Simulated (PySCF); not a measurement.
**Run report: C2H8AlCl2N4O2 (charge +1), NMR shielding calculation**

System: C2H8AlCl2N4O2, charge +1, SMILES NC(N)=[O+][Al-]([Cl])([Cl])[O+]=C(N)N.
Method: GIAO wB97X-D/pcSseg-1 NMR shielding, non-relativistic, gas phase (PySCF 2.14.0).

The geometry comes from this level: PBE0-D3(BJ)/def2-SVP. Figures and captions count atoms from 1; the log counts them from 0 in places.

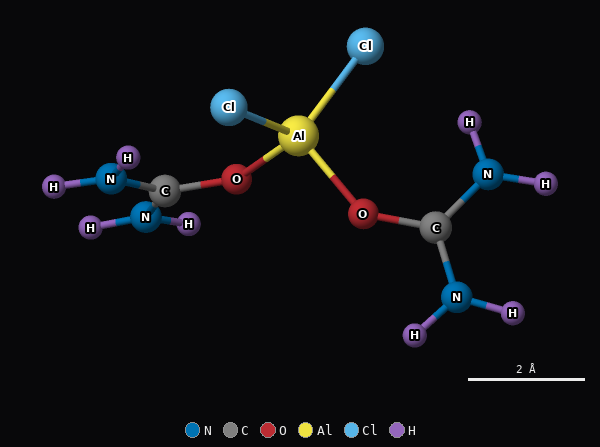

Figure 1. The structure as given in the input (ball-and-stick view, seen at an oblique angle). Sticks mark near contacts.

## Results in brief

```tsv
quantity	value
outcome	converged
total energy	−1613.186320 hartree
HOMO	−13.91 eV
LUMO	−1.69 eV
isotropic shielding, N	161.7 to 164.6 ppm
isotropic shielding, C	20.4 ppm
isotropic shielding, O	164.7 to 165.4 ppm
isotropic shielding, Al	492.3 ppm
isotropic shielding, Cl	961.8 to 962.2 ppm
hardware	8 threads of AMD EPYC (Zen 3), 189 GiB of memory available, shared host
wall time	2.4 min (CPU time 7 min)
peak memory	3.4 GiB
```

## The input
```
{"job": {"kind": "nmr", "xc": "wB97X-D", "basis": "pcSseg-1", "pop": false}, "charge": 1, "multiplicity": 1}
N      3.109802    -0.404500    -0.962213
C      2.536130    -1.096815     0.014516
N      3.197201    -2.060285     0.651709
O      1.331618    -0.873627     0.368962
Al     0.010073     0.322183     0.117554
Cl    -0.561733     1.172622     1.970930
Cl     0.619185     1.636059    -1.426630
O     -1.352586    -0.708557    -0.453322
C     -2.581603    -0.933759    -0.198610
N     -3.227778    -1.788542    -0.988322
N     -3.196974    -0.341582     0.817615
H      4.069728    -0.555349    -1.242953
H      2.573292     0.338909    -1.411038
H      2.729246    -2.541757     1.409315
H      4.156864    -2.299510     0.441701
H     -4.201030    -2.029250    -0.857766
H     -2.724685    -2.196164    -1.766402
H     -4.175934    -0.491230     1.022707
H     -2.655986     0.284035     1.416037
```

The first line tells a small driver script what to run in PySCF; the rest is the geometry in Å.

## Log
```
coarse grid: 18424 points
cycle   1  E = -1612.8683077271  dE =  2.352e+00  |g| = 1.087e+00  |ddm| = 3.923e+00
cycle   2  E = -1612.8531275165  dE =  1.518e-02  |g| = 1.236e+00  |ddm| = 1.330e+00
cycle   3  E = -1613.1024753788  dE = -2.493e-01  |g| = 1.392e-01  |ddm| = 6.840e-01
cycle   4  E = -1613.1059083275  dE = -3.433e-03  |g| = 5.662e-02  |ddm| = 1.379e-01
cycle   5  E = -1613.1065463864  dE = -6.381e-04  |g| = 9.232e-03  |ddm| = 4.237e-02
cycle   6  E = -1613.1065646502  dE = -1.826e-05  |g| = 3.498e-03  |ddm| = 1.046e-02
cycle   7  E = -1613.1065670789  dE = -2.429e-06  |g| = 3.560e-04  |ddm| = 3.198e-03
final grid: 167160 points
cycle   8  E = -1613.1862934808  dE = -2.542e-04  |g| = 1.090e-02  |ddm| = 3.830e-02
cycle   9  E = -1613.1863023589  dE = -8.878e-06  |g| = 9.704e-03  |ddm| = 1.364e-02
cycle  10  E = -1613.1863194230  dE = -1.706e-05  |g| = 7.950e-04  |ddm| = 5.372e-03
cycle  11  E = -1613.1863195661  dE = -1.431e-07  |g| = 5.265e-04  |ddm| = 1.042e-03
cycle  12  E = -1613.1863196219  dE = -5.583e-08  |g| = 1.442e-04  |ddm| = 4.779e-04
cycle  13  E = -1613.1863196262  dE = -4.276e-09  |g| = 5.763e-05  |ddm| = 1.310e-04
cycle  14  E = -1613.1863196269  dE = -7.262e-10  |g| = 9.585e-06  |ddm| = 5.074e-05
```

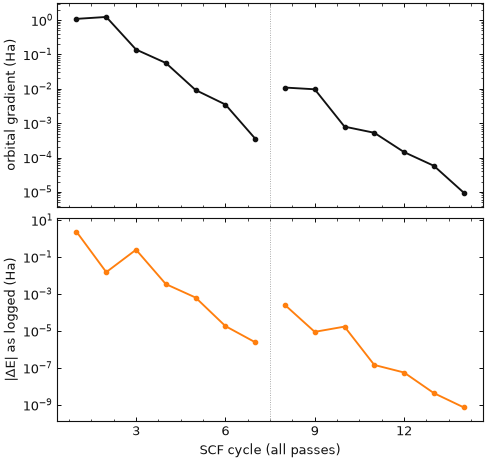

Figure 2. Convergence of the self-consistent field: orbital gradient and size of the energy change against the SCF cycle. The dotted line marks the change from a coarse to the final integration grid. The first 7 cycles use a coarse grid, the final grid takes over at cycle 8, and the field converges after 14 cycles in all.

```
converged SCF energy = -1613.1863196269

GIAO shielding tensors (ppm)
atom      isotropic    diamagn.    paramagn.     s11        s22        s33       span
  0 N      161.779     322.337    -160.558     91.657    179.891    213.790    122.133
  1 C       20.402     243.306    -222.904    -30.526     -6.383     98.115    128.641
  2 N      164.267     318.989    -154.721     95.544    165.760    231.498    135.955
  3 O      165.411     406.265    -240.854     83.156    130.605    282.471    199.315
  4 Al     492.293     798.471    -306.178    450.954    477.720    548.205     97.251
  5 Cl     961.758    1152.159    -190.401    891.193    940.318   1053.764    162.571
  6 Cl     962.155    1152.278    -190.122    890.945    939.902   1055.619    164.674
  7 O      164.665     406.474    -241.809     83.030    130.444    280.520    197.489
  8 C       20.439     243.285    -222.847    -30.360     -6.563     98.238    128.598
  9 N      164.564     319.191    -154.626     96.091    165.858    231.744    135.652
 10 N      161.697     322.058    -160.361     91.888    179.760    213.443    121.555
 11 H       26.571      26.593      -0.022     20.732     24.441     34.541     13.809
 12 H       24.066      33.227      -9.160     13.142     23.654     35.403     22.262
 13 H       26.471      30.540      -4.070     20.449     24.870     34.094     13.645
 14 H       26.694      25.285       1.409     20.973     24.161     34.947     13.974
 15 H       26.700      25.347       1.353     20.966     24.167     34.966     14.000
 16 H       26.499      30.846      -4.347     20.470     24.889     34.138     13.668
 17 H       26.574      26.422       0.151     20.722     24.435     34.564     13.841
 18 H       24.056      32.983      -8.927     13.084     23.628     35.457     22.373
```

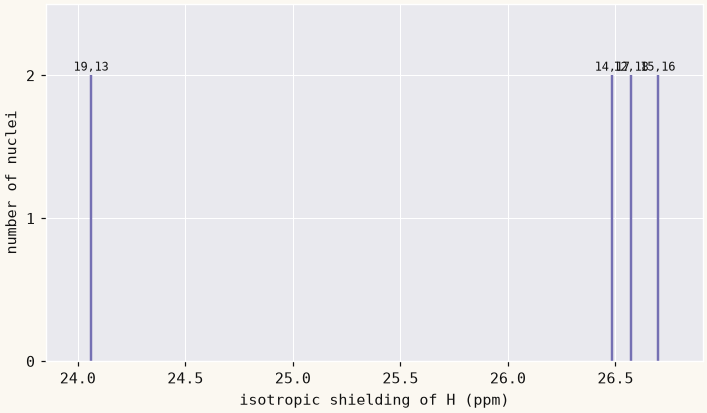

Figure 3. Isotropic shieldings of the hydrogen nuclei in this fixed geometry, labelled by atom number; shielding grows to the right, so chemical shift grows to the left. The least shielded is H19 (24.1 ppm), the most shielded H16 (26.7 ppm).
